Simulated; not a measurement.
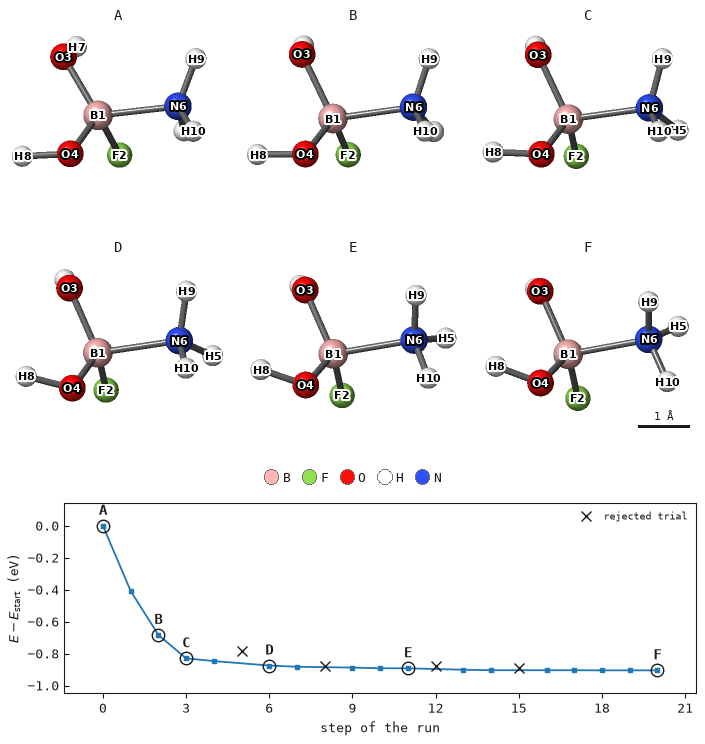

Frames of a relaxation of BNH₅O₂F (started from a transition state, displaced along its imaginary mode), marked on the history of the run. The picture is a ball-and-stick view, seen from a free direction.

These are results of RKS PBE0-D4/def2-TZVP, not measurements.

The input:
```yaml
crystal:
  periodic: [false, false, false]
  atoms:
    - {symbol: B, position_ang: [-0.245790, 0.189711, -0.321790]}
    - {symbol: F, position_ang: [0.714033, -0.630025, -1.294804]}
    - {symbol: O, position_ang: [0.080201, 1.553879, -0.434912]}
    - {symbol: O, position_ang: [-1.593751, -0.160577, -0.349098]}
    - {symbol: H, position_ang: [0.932846, -1.034454, 0.253399]}
    - {symbol: N, position_ang: [0.435479, -0.612250, 0.926000]}
    - {symbol: H, position_ang: [0.978546, 1.617929, -0.773215]}
    - {symbol: H, position_ang: [-2.059569, 0.364317, -1.004535]}
    - {symbol: H, position_ang: [0.961028, -0.052667, 1.585762]}
    - {symbol: H, position_ang: [-0.202923, -1.235864, 1.413195]}
basis:
  gaussian: {orbitals: def2-TZVP}
hamiltonian: {xc: pbe0, dispersion: d4}
relax: {f_tol: 0.005, max_steps: 200}
```

Launched with:
```bash
dft run in.yaml --threads 4 --pin off --events-out ev --progress --plain --max-ram 9574MiB
```

> Describe the path.

The energy falls by 0.904 eV in 16 accepted moves (20 points after the start). The largest force component goes from 3.8 to 0.0048 eV/Å. The line search rejected the trial steps at points 5, 8, 12, 15 of the run, counted from 0. H5 moves most after the best rigid fit: 0.87 Å. By element the largest moves are H 0.87 Å, F 0.33 Å, B 0.22 Å, O 0.21 Å, N 0.03 Å. Near-neighbour distances that change, for instance: B1–F2 1.594 → 1.396 Å, H5–N6 0.937 → 1.014 Å, B1–N6 1.632 → 1.698 Å, B1–O4 1.393 → 1.415 Å. Among the angles between lasting bonds that change: B1–N6–H5 83.9° → 111.7°, F2–B1–N6 87.9° → 101.4°, O3–B1–N6 116.2° → 107.0°. Among other motions, groups turn about B1–N6 by about 45°, B1–O4 by about 25°, B1–O3 by about 20°. From step 0 to 2: H5 moves most (0.29 Å), energy −0.683 eV. From step 2 to 3: H5 moves most (0.19 Å), energy −0.147 eV. From step 3 to 6: H8 moves most (0.22 Å), energy −0.045 eV. From step 6 to 11: H atoms move most (0.34 Å), energy −0.017 eV. From step 11 to 20: H atoms move most (0.22 Å), energy −0.013 eV.

```csv
step,"E − E(0), eV","largest force component, eV/Å",note
0,0.0000,3.8069,
1,-0.4083,1.1060,
2,-0.6829,1.0451,
3,-0.8295,0.7160,
4,-0.8464,0.4596,
5,-0.7850,1.2568,rejected
6,-0.8741,0.1149,
7,-0.8819,0.0498,
8,-0.8793,0.5675,rejected
9,-0.8871,0.0343,
10,-0.8912,0.1582,
11,-0.8916,0.3868,
12,-0.8741,0.8163,rejected
13,-0.9007,0.1105,
14,-0.9034,0.0180,
15,-0.8914,0.5705,rejected
16,-0.9036,0.0056,
17,-0.9037,0.1284,
18,-0.9043,0.0190,
19,-0.9043,0.0215,
20,-0.9044,0.0048,
```

Cost: a run of the PBE0-D4/def2-TZVP calculation behind this (10 atoms in its input) took 50 s on 4 threads of Arm Neoverse V1. The host was shared, and the program was a development build.
